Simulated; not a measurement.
Molecular dynamics, with input and output: SiNH6BrO (part 3 of 5)

The same run, continued: SiNH6BrO; RKS BHLYP-D4/def2-SVP. It belongs to a series of runs on one base structure; here: dynamics from the highest image of the converged band.

Geometry of the input (Å):
```
Si -0.2411  -0.1465  -0.8042
Br 2.2062  -0.4385  -0.4740
H  -1.4977  0.6673  -0.8548
H  0.0837  -0.1291  -2.2483
O  -0.7303  -1.5911  -0.1745
H  0.6543  0.3213  1.5442
N  0.0196  0.8503  0.9544
H  -0.0551  -2.2670  -0.1766
H  -0.8774  0.9684  1.4152
H  0.4379  1.7648  0.8185
```

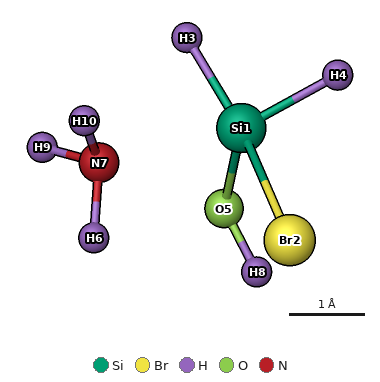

Fig. 1: The geometry at step 33 of the log (ball-and-stick view, seen at a tilt; atoms are numbered from 1 in the order of the input).

```
Total energy: -81544.89157682 eV, -2996.7194923353 hartree
Atom 0 at     0.017330    -0.549851    -1.075628 Å, force    -0.239402    -0.137879     0.736596 eV/Å
Atom 1 at     2.246493    -0.358761    -0.544054 Å, force    -1.127533    -0.320015     0.045183 eV/Å
Atom 2 at    -0.456861     0.808046    -1.369390 Å, force     0.092965     0.028554    -0.244943 eV/Å
Atom 3 at     0.091207    -1.449035    -2.240863 Å, force    -0.047018     0.101843    -0.122589 eV/Å
Atom 4 at    -1.097860    -1.248525    -0.003404 Å, force     1.465590     0.285376    -0.229130 eV/Å
Atom 5 at     0.112822     0.056392     2.112983 Å, force     0.073469    -0.771070     0.141376 eV/Å
Atom 6 at    -0.150281     0.869825     1.597163 Å, force    -1.194659     0.743376     0.027556 eV/Å
Atom 7 at    -2.013187    -1.292823    -0.255761 Å, force    -0.078433     0.011280    -0.226307 eV/Å
Atom 8 at    -1.173038     0.792140     1.451387 Å, force     1.064423    -0.004023     0.260610 eV/Å
Atom 9 at    -0.016848     1.622381     2.270190 Å, force    -0.009402     0.062559    -0.388353 eV/Å
Dipole moment:    -0.703330     0.083187     0.169192 e Å
```

## Trajectory as extended XYZ (Å, eV, eV/Å), 74 of the 201 frames kept, from step=0 to step=200
```
10
Properties=species:S:1:pos:R:3:forces:R:3 step=0 time_fs=0.0 energy=-81544.89604 temperature=300.0
Si   -0.2411   -0.1465   -0.8042   -0.0019  -0.0002  -0.0003
Br    2.2062   -0.4385   -0.4740    0.0027  -0.0004   0.0008
H    -1.4977    0.6673   -0.8548    0.0015  -0.0002   0.0005
H     0.0837   -0.1291   -2.2483   -0.0015  -0.0002   0.0009
O    -0.7303   -1.5911   -0.1745    0.0010   0.0022  -0.0004
H     0.6543    0.3213    1.5442   -0.0018  -0.0009   0.0009
N     0.0196    0.8503    0.9544    0.0011   0.0010  -0.0049
H    -0.0551   -2.2670   -0.1766   -0.0003  -0.0004   0.0001
H    -0.8774    0.9684    1.4152    0.0002  -0.0012   0.0022
H     0.4379    1.7648    0.8185   -0.0009   0.0003   0.0002
10
Properties=species:S:1:pos:R:3:forces:R:3 step=3 time_fs=1.5 energy=-81544.81550 temperature=224.6
Si   -0.2340   -0.1508   -0.8105   -0.1001   0.2415   0.1656
Br    2.2039   -0.4380   -0.4746    0.0369  -0.0060   0.0303
H    -1.4974    0.6604   -0.8410    0.0757  -0.0271  -0.1036
H     0.1116   -0.1143   -2.2485   -0.0953  -0.0291  -0.0213
O    -0.7286   -1.5835   -0.1685   -1.8218   1.7625  -0.0909
H     0.6599    0.3383    1.5262    0.5062  -0.6384   0.6806
N     0.0168    0.8456    0.9631   -1.0052   0.3335  -0.4881
H    -0.0877   -2.2349   -0.1599    1.8488  -1.9661   0.0513
H    -0.8970    0.9575    1.4235    0.6547   0.0011  -0.2215
H     0.4498    1.7442    0.8081   -0.0999   0.3280  -0.0024
10
Properties=species:S:1:pos:R:3:forces:R:3 step=5 time_fs=2.5 energy=-81544.79970 temperature=209.2
Si   -0.2292   -0.1536   -0.8147   -0.1409   0.3880   0.2553
Br    2.2024   -0.4376   -0.4751    0.0726  -0.0122   0.0487
H    -1.4964    0.6555   -0.8329    0.1100  -0.0332  -0.1684
H     0.1292   -0.1048   -2.2488   -0.1515  -0.0447  -0.0332
O    -0.7286   -1.5773   -0.1645   -1.7170   1.5282  -0.1251
H     0.6690    0.3429    1.5213    0.5024  -0.7434   0.7871
N     0.0142    0.8427    0.9686   -0.9886   0.3476  -0.6291
H    -0.0903   -2.2338   -0.1483    1.7332  -1.8745   0.0721
H    -0.9032    0.9504    1.4268    0.7773   0.0324  -0.2268
H     0.4567    1.7339    0.8012   -0.1974   0.4117   0.0193
10
Properties=species:S:1:pos:R:3:forces:R:3 step=8 time_fs=4.0 energy=-81544.83425 temperature=240.6
Si   -0.2222   -0.1575   -0.8207   -0.1546   0.5727   0.3527
Br    2.2001   -0.4371   -0.4757    0.1411  -0.0247   0.0723
H    -1.4929    0.6476   -0.8239    0.1272  -0.0177  -0.2500
H     0.1527   -0.0912   -2.2500   -0.2202  -0.0649  -0.0470
O    -0.7303   -1.5666   -0.1587    0.1515  -0.7344  -0.0518
H     0.6901    0.3374    1.5272   -0.1377  -0.3359   0.3521
N     0.0092    0.8388    0.9760    0.2629   0.0146  -0.5399
H    -0.0679   -2.2609   -0.1297   -0.1914   0.1737  -0.0032
H    -0.8993    0.9403    1.4281    0.3992   0.1197   0.0055
H     0.4631    1.7256    0.7913   -0.3780   0.2969   0.1093
10
Properties=species:S:1:pos:R:3:forces:R:3 step=11 time_fs=5.5 energy=-81544.74974 temperature=160.8
Si   -0.2153   -0.1609   -0.8265   -0.1355   0.6998   0.4203
Br    2.1979   -0.4367   -0.4763    0.1999  -0.0371   0.0895
H    -1.4867    0.6394   -0.8203    0.1072   0.0235  -0.3028
H     0.1715   -0.0791   -2.2521   -0.2683  -0.0907  -0.0574
O    -0.7319   -1.5569   -0.1530    1.3715  -2.3263   0.0474
H     0.7082    0.3249    1.5404   -0.8404   0.2029  -0.1982
N     0.0046    0.8349    0.9826    1.8367  -0.3434  -0.4739
H    -0.0481   -2.2856   -0.1113   -1.4615   1.5872  -0.1065
H    -0.8873    0.9329    1.4297   -0.3113   0.2045   0.3577
H     0.4614    1.7236    0.7839   -0.4982   0.0796   0.2240
10
Properties=species:S:1:pos:R:3:forces:R:3 step=14 time_fs=7.0 energy=-81544.74089 temperature=152.2
Si   -0.2085   -0.1639   -0.8320   -0.1219   0.7595   0.4734
Br    2.1957   -0.4362   -0.4769    0.2278  -0.0454   0.0985
H    -1.4782    0.6317   -0.8232    0.0660   0.0818  -0.3209
H     0.1846   -0.0690   -2.2555   -0.2935  -0.1286  -0.0666
O    -0.7318   -1.5501   -0.1472    1.1985  -2.2554   0.0320
H     0.7092    0.3161    1.5501   -0.9720   0.3958  -0.3597
N     0.0028    0.8305    0.9884    2.2041  -0.4143  -0.4789
H    -0.0575   -2.2786   -0.0949   -1.2854   1.4042  -0.1175
H    -0.8814    0.9297    1.4386   -0.5775   0.1999   0.4512
H     0.4493    1.7234    0.7812   -0.4462   0.0025   0.2885
10
Properties=species:S:1:pos:R:3:forces:R:3 step=16 time_fs=8.0 energy=-81544.78887 temperature=197.0
Si   -0.2041   -0.1655   -0.8354   -0.1239   0.7628   0.5025
Br    2.1943   -0.4359   -0.4773    0.2289  -0.0477   0.0997
H    -1.4718    0.6274   -0.8289    0.0355   0.1241  -0.3125
H     0.1898   -0.0638   -2.2586   -0.2962  -0.1601  -0.0725
O    -0.7307   -1.5472   -0.1433    0.3199  -1.2621  -0.0770
H     0.6984    0.3147    1.5524   -0.6711   0.2697  -0.1903
N     0.0034    0.8272    0.9919    1.5024  -0.2577  -0.4668
H    -0.0794   -2.2570   -0.0854   -0.3755   0.3785  -0.0395
H    -0.8839    0.9299    1.4497   -0.3096   0.1266   0.2675
H     0.4358    1.7235    0.7827   -0.3105   0.0659   0.2889
10
Properties=species:S:1:pos:R:3:forces:R:3 step=19 time_fs=9.5 energy=-81544.75679 temperature=166.9
Si   -0.1974   -0.1675   -0.8403   -0.1325   0.7235   0.5283
Br    2.1922   -0.4354   -0.4778    0.2181  -0.0460   0.0954
H    -1.4615    0.6234   -0.8430   -0.0040   0.1821  -0.2690
H     0.1924   -0.0588   -2.2645   -0.2780  -0.2106  -0.0795
O    -0.7291   -1.5441   -0.1377   -1.5464   0.9248  -0.3480
H     0.6719    0.3165    1.5537    0.1704  -0.1896   0.3550
N     0.0060    0.8220    0.9965   -0.2723   0.2297  -0.5473
H    -0.1146   -2.2227   -0.0714    1.5430  -1.8027   0.1771
H    -0.8919    0.9322    1.4704    0.3370  -0.0379  -0.1661
H     0.4106    1.7251    0.7902   -0.0351   0.2268   0.2540
10
Properties=species:S:1:pos:R:3:forces:R:3 step=22 time_fs=11.0 energy=-81544.74056 temperature=151.7
Si   -0.1909   -0.1689   -0.8447   -0.1324   0.6563   0.5162
Br    2.1902   -0.4350   -0.4783    0.2176  -0.0394   0.0840
H    -1.4512    0.6233   -0.8628   -0.0249   0.2227  -0.1935
H     0.1890   -0.0584   -2.2720   -0.2334  -0.2558  -0.0804
O    -0.7294   -1.5400   -0.1324   -1.4855   0.9037  -0.3955
H     0.6488    0.3145    1.5623    0.7952  -0.4874   0.7181
N     0.0082    0.8172    1.0003   -1.4397   0.6570  -0.6292
H    -0.1200   -2.2233   -0.0539    1.4846  -1.7400   0.1835
H    -0.8932    0.9338    1.4877    0.6178  -0.1746  -0.4371
H     0.3846    1.7314    0.8031    0.2008   0.2575   0.2341
10
Properties=species:S:1:pos:R:3:forces:R:3 step=25 time_fs=12.5 energy=-81544.78362 temperature=191.9
Si   -0.1845   -0.1698   -0.8487   -0.1377   0.5844   0.4702
Br    2.1882   -0.4346   -0.4788    0.2326  -0.0300   0.0639
H    -1.4415    0.6279   -0.8868   -0.0145   0.2347  -0.0957
H     0.1806   -0.0635   -2.2814   -0.1702  -0.2938  -0.0700
O    -0.7315   -1.5348   -0.1277    0.3601  -1.2565  -0.1215
H     0.6413    0.3031    1.5851    0.5607  -0.1366   0.3353
N     0.0084    0.8133    1.0031   -1.0174   0.5770  -0.3381
H    -0.0967   -2.2576   -0.0330   -0.4059   0.4878  -0.1176
H    -0.8822    0.9317    1.4962    0.2677  -0.2260  -0.3730
H     0.3627    1.7429    0.8211    0.3246   0.0589   0.2464
10
Properties=species:S:1:pos:R:3:forces:R:3 step=27 time_fs=13.5 energy=-81544.74833 temperature=158.8
Si   -0.1802   -0.1701   -0.8512   -0.1630   0.5335   0.4338
Br    2.1870   -0.4343   -0.4791    0.2411  -0.0221   0.0463
H    -1.4351    0.6338   -0.9040    0.0140   0.2239  -0.0235
H     0.1729   -0.0704   -2.2884   -0.1245  -0.3178  -0.0546
O    -0.7328   -1.5322   -0.1246    1.1699  -2.2040   0.0239
H     0.6434    0.2933    1.6050    0.1241   0.2894  -0.1680
N     0.0076    0.8112    1.0046   -0.1593   0.3456  -0.0438
H    -0.0832   -2.2780   -0.0200   -1.2405   1.5062  -0.2858
H    -0.8712    0.9277    1.4972   -0.2125  -0.2171  -0.1786
H     0.3518    1.7515    0.8361    0.3508  -0.1377   0.2503
10
Properties=species:S:1:pos:R:3:forces:R:3 step=30 time_fs=15.0 energy=-81544.72286 temperature=134.9
Si   -0.1740   -0.1703   -0.8547   -0.2489   0.4426   0.3828
Br    2.1851   -0.4338   -0.4796    0.2400  -0.0055   0.0171
H    -1.4253    0.6465   -0.9301    0.0857   0.1853   0.0861
H     0.1593   -0.0865   -2.2999   -0.0594  -0.3537  -0.0182
O    -0.7334   -1.5306   -0.1201    1.2622  -2.1867   0.0245
H     0.6478    0.2847    1.6305   -0.3644   0.7097  -0.7279
N     0.0064    0.8085    1.0070    0.9035   0.1139   0.2658
H    -0.0853   -2.2812   -0.0058   -1.3272   1.6434  -0.3404
H    -0.8599    0.9178    1.4963   -0.8308  -0.1906   0.0970
H     0.3418    1.7615    0.8629    0.3392  -0.3584   0.2131
10
Properties=species:S:1:pos:R:3:forces:R:3 step=33 time_fs=16.5 energy=-81544.78496 temperature=193.2
Si   -0.1680   -0.1701   -0.8578   -0.3671   0.3236   0.3360
Br    2.1833   -0.4334   -0.4800    0.2229   0.0183  -0.0113
H    -1.4135    0.6632   -0.9544    0.1709   0.1340   0.1853
H     0.1443   -0.1102   -2.3117   -0.0051  -0.3848   0.0309
O    -0.7324   -1.5319   -0.1155    0.0316  -0.4556  -0.2795
H     0.6451    0.2905    1.6412   -0.3515   0.6077  -0.7279
N     0.0064    0.8060    1.0097    0.7886   0.1967   0.4287
H    -0.1137   -2.2518    0.0015   -0.0429   0.1144  -0.1087
H    -0.8653    0.9038    1.4968   -0.7427  -0.2030   0.0305
H     0.3390    1.7641    0.8942    0.2952  -0.3512   0.1159
10
Properties=species:S:1:pos:R:3:forces:R:3 step=36 time_fs=18.0 energy=-81544.76547 temperature=175.7
Si   -0.1622   -0.1697   -0.8607   -0.4518   0.1729   0.2813
Br    2.1816   -0.4330   -0.4805    0.2046   0.0486  -0.0368
H    -1.3981    0.6829   -0.9747    0.2372   0.0895   0.2607
H     0.1292   -0.1421   -2.3229    0.0350  -0.3995   0.0850
O    -0.7315   -1.5337   -0.1113   -1.6922   1.8728  -0.7060
H     0.6356    0.3087    1.6372    0.1389   0.0244  -0.1742
N     0.0075    0.8039    1.0130   -0.3760   0.5279   0.3571
H    -0.1420   -2.2212    0.0068    1.7302  -1.9994   0.2552
H    -0.8856    0.8854    1.4976   -0.0502  -0.2187  -0.3056
H     0.3425    1.7596    0.9280    0.2241  -0.1185  -0.0166
10
Properties=species:S:1:pos:R:3:forces:R:3 step=38 time_fs=19.0 energy=-81544.76888 temperature=179.2
Si   -0.1586   -0.1693   -0.8625   -0.4610   0.0570   0.2342
Br    2.1805   -0.4327   -0.4808    0.2030   0.0714  -0.0525
H    -1.3851    0.6971   -0.9852    0.2577   0.0734   0.2910
H     0.1195   -0.1682   -2.3294    0.0541  -0.3932   0.1185
O    -0.7320   -1.5337   -0.1090   -1.6822   1.9798  -0.7254
H     0.6303    0.3219    1.6317    0.5371  -0.4499   0.3016
N     0.0081    0.8029    1.0156   -1.1760   0.7565   0.1603
H    -0.1431   -2.2214    0.0128    1.7208  -1.9803   0.2554
H    -0.9008    0.8705    1.4949    0.3939  -0.1947  -0.4797
H     0.3477    1.7548    0.9505    0.1526   0.0800  -0.1033
10
Properties=species:S:1:pos:R:3:forces:R:3 step=41 time_fs=20.5 energy=-81544.82593 temperature=233.0
Si   -0.1534   -0.1688   -0.8651   -0.4011  -0.1380   0.1597
Br    2.1789   -0.4323   -0.4813    0.2191   0.1061  -0.0766
H    -1.3610    0.7197   -0.9957    0.2464   0.0749   0.2993
H     0.1060   -0.2142   -2.3370    0.0704  -0.3570   0.1587
O    -0.7343   -1.5318   -0.1063    0.0469  -0.0080  -0.3166
H     0.6323    0.3329    1.6294    0.6722  -0.7928   0.5788
N     0.0074    0.8023    1.0196   -1.4232   0.7916   0.0186
H    -0.1180   -2.2519    0.0254   -0.0550   0.1627  -0.1455
H    -0.9160    0.8449    1.4823    0.6324  -0.1003  -0.4765
H     0.3578    1.7495    0.9822   -0.0083   0.2608  -0.1998
10
Properties=species:S:1:pos:R:3:forces:R:3 step=44 time_fs=22.0 energy=-81544.80972 temperature=218.4
Si   -0.1485   -0.1683   -0.8675   -0.2911  -0.3574   0.1104
Br    2.1773   -0.4318   -0.4818    0.2409   0.1380  -0.1032
H    -1.3316    0.7440   -0.9998    0.1949   0.0997   0.2605
H     0.0940   -0.2680   -2.3412    0.0683  -0.2947   0.1837
O    -0.7367   -1.5299   -0.1040    1.2600  -1.3994   0.0115
H     0.6474    0.3279    1.6383    0.0339  -0.4819   0.0996
N     0.0046    0.8029    1.0237   -0.2127   0.3931   0.2795
H    -0.0931   -2.2802    0.0351   -1.3203   1.6911  -0.4450
H    -0.9186    0.8172    1.4600    0.2504   0.0209  -0.1549
H     0.3676    1.7493    1.0097   -0.2243   0.1908  -0.2420
10
Properties=species:S:1:pos:R:3:forces:R:3 step=47 time_fs=23.5 energy=-81544.82632 temperature=234.5
Si   -0.1439   -0.1681   -0.8699   -0.1804  -0.5869   0.0994
Br    2.1758   -0.4313   -0.4823    0.2515   0.1667  -0.1302
H    -1.2981    0.7705   -0.9985    0.1283   0.1308   0.1799
H     0.0834   -0.3280   -2.3414    0.0471  -0.2132   0.1932
O    -0.7375   -1.5296   -0.1018    1.1434  -1.1205   0.0165
H     0.6631    0.3128    1.6492   -0.7023   0.0064  -0.4880
N     0.0015    0.8042    1.0282    1.3639  -0.0317   0.5239
H    -0.0943   -2.2749    0.0357   -1.2184   1.5460  -0.4185
H    -0.9163    0.7899    1.4345   -0.4124   0.1090   0.2657
H     0.3726    1.7531    1.0320   -0.4206  -0.0064  -0.2420
10
Properties=species:S:1:pos:R:3:forces:R:3 step=49 time_fs=24.5 energy=-81544.86446 temperature=270.4
Si   -0.1409   -0.1683   -0.8714   -0.1188  -0.7300   0.1058
Br    2.1748   -0.4309   -0.4827    0.2496   0.1845  -0.1470
H    -1.2741    0.7896   -0.9953    0.0886   0.1440   0.1086
H     0.0769   -0.3707   -2.3393    0.0248  -0.1500   0.1909
O    -0.7371   -1.5303   -0.1003    0.3134  -0.0084  -0.1566
H     0.6662    0.3021    1.6515   -0.9183   0.1896  -0.6392
N     0.0005    0.8050    1.0317    1.8538  -0.2056   0.5681
H    -0.1099   -2.2526    0.0311   -0.3782   0.5180  -0.2210
H    -0.9187    0.7729    1.4201   -0.6279   0.1445   0.4164
H     0.3712    1.7558    1.0440   -0.4871  -0.0866  -0.2260
10
Properties=species:S:1:pos:R:3:forces:R:3 step=52 time_fs=26.0 energy=-81544.85855 temperature=265.4
Si   -0.1364   -0.1689   -0.8736   -0.0420  -0.9012   0.1117
Br    2.1734   -0.4303   -0.4833    0.2404   0.2098  -0.1695
H    -1.2367    0.8209   -0.9888    0.0512   0.1380  -0.0137
H     0.0675   -0.4372   -2.3327   -0.0132  -0.0419   0.1731
O    -0.7365   -1.5311   -0.0982   -1.5419   2.3192  -0.5052
H     0.6549    0.2894    1.6439   -0.6882   0.1238  -0.3927
N     0.0013    0.8060    1.0375    1.2181  -0.3046   0.4668
H    -0.1357   -2.2150    0.0211    1.4891  -1.7105   0.1859
H    -0.9328    0.7500    1.4057   -0.2676   0.2004   0.3241
H     0.3605    1.7584    1.0580   -0.4460  -0.0331  -0.1804
10
Properties=species:S:1:pos:R:3:forces:R:3 step=55 time_fs=27.5 energy=-81544.87824 temperature=284.3
Si   -0.1320   -0.1703   -0.8758    0.0261  -0.9985   0.0880
Br    2.1721   -0.4296   -0.4840    0.2409   0.2348  -0.1881
H    -1.1980    0.8551   -0.9826    0.0486   0.0951  -0.1400
H     0.0579   -0.5046   -2.3224   -0.0445   0.0809   0.1335
O    -0.7378   -1.5289   -0.0968   -1.5792   2.3799  -0.3871
H     0.6296    0.2787    1.6286    0.0468  -0.2815   0.2720
N     0.0038    0.8065    1.0441   -0.4104  -0.1911   0.0869
H    -0.1328   -2.2104    0.0144    1.4860  -1.7305   0.1739
H    -0.9521    0.7316    1.3980    0.4539   0.2636   0.0696
H     0.3403    1.7606    1.0682   -0.2683   0.1472  -0.1087
10
Properties=species:S:1:pos:R:3:forces:R:3 step=58 time_fs=29.0 energy=-81544.90211 temperature=306.7
Si   -0.1276   -0.1724   -0.8779    0.0854  -1.0188   0.0378
Br    2.1709   -0.4289   -0.4846    0.2558   0.2576  -0.2052
H    -1.1583    0.8913   -0.9794    0.0763   0.0173  -0.2535
H     0.0473   -0.5702   -2.3092   -0.0614   0.2074   0.0724
O    -0.7410   -1.5238   -0.0959    0.2514   0.1782   0.1205
H     0.6052    0.2622    1.6189    0.6485  -0.5524   0.7787
N     0.0058    0.8068    1.0508   -1.5357  -0.0520  -0.2915
H    -0.1013   -2.2391    0.0109   -0.4381   0.4584  -0.1862
H    -0.9623    0.7187    1.3921    0.7706   0.2793  -0.0535
H     0.3145    1.7657    1.0761   -0.0529   0.2251  -0.0196
10
Properties=species:S:1:pos:R:3:forces:R:3 step=60 time_fs=30.0 energy=-81544.86533 temperature=272.2
Si   -0.1246   -0.1743   -0.8792    0.1157  -0.9934   0.0017
Br    2.1701   -0.4284   -0.4851    0.2664   0.2689  -0.2175
H    -1.1309    0.9158   -0.9802    0.1030  -0.0496  -0.3143
H     0.0396   -0.6116   -2.2995   -0.0648   0.2842   0.0244
O    -0.7431   -1.5200   -0.0953    1.0812  -0.8534   0.3653
H     0.5957    0.2450    1.6210    0.6264  -0.3460   0.7085
N     0.0059    0.8069    1.0551   -1.4539  -0.1628  -0.2713
H    -0.0825   -2.2561    0.0068   -1.3335   1.4658  -0.3266
H    -0.9603    0.7134    1.3876    0.5893   0.2429  -0.0087
H     0.2963    1.7717    1.0810    0.0702   0.1432   0.0386
10
Properties=species:S:1:pos:R:3:forces:R:3 step=63 time_fs=31.5 energy=-81544.85221 temperature=259.5
Si   -0.1200   -0.1777   -0.8813    0.1467  -0.9092  -0.0460
Br    2.1689   -0.4276   -0.4859    0.2735   0.2787  -0.2370
H    -1.0879    0.9514   -0.9871    0.1398  -0.1564  -0.3739
H     0.0268   -0.6685   -2.2847   -0.0598   0.3771  -0.0504
O    -0.7451   -1.5154   -0.0939    1.1772  -1.0400   0.4965
H     0.5916    0.2147    1.6356    0.1187   0.4098   0.1489
N     0.0043    0.8067    1.0612   -0.3671  -0.5670   0.0663
H    -0.0787   -2.2550   -0.0051   -1.4998   1.6039  -0.3127
H    -0.9483    0.7096    1.3813   -0.1381   0.1245   0.2040
H     0.2706    1.7827    1.0891    0.2088  -0.1213   0.1043
```

The BHLYP-D4/def2-SVP dynamics run behind this (10 atoms in its input) took 11 min of wall time on 2 threads of Arm Neoverse V1, with a peak memory of 0.25 GiB. Launch command: `dft run input.yaml --threads 2 --pin off --max-ram 3072MiB --backend cpu --events-out ev --progress --plain --runs-dir out`. The host was shared with other jobs. The program was a development build.
